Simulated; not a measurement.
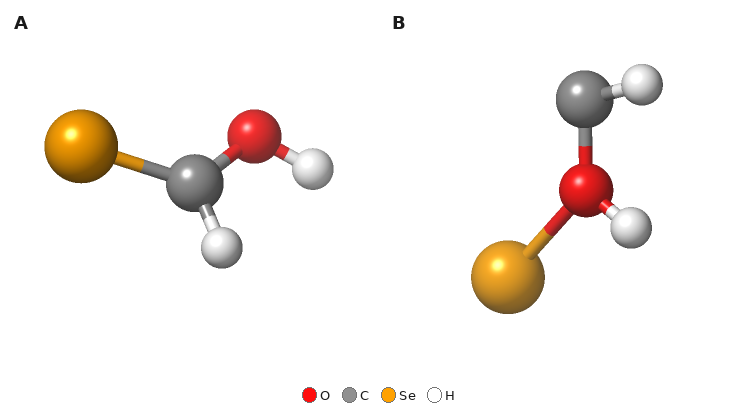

2 stationary structures of one formula. Geometries: PBE0-D4/def2-TZVP. Electronic energies: r2SCAN-D4/def2-TZVPP, without zero-point energy. No frequency run is at hand to confirm each as a minimum.

Question: Which is lowest in energy, and by how much?

Answer: A is lowest (Cs); B lies 495.6 kJ/mol above it (Cs).

Timing: two timed runs behind this (r2SCAN-D4/def2-TZVPP; inputs of 5 atoms) needed 2.7 s of wall time each, on 2 threads of Arm Neoverse V2. The hosts were shared with other jobs. The program was a development build.
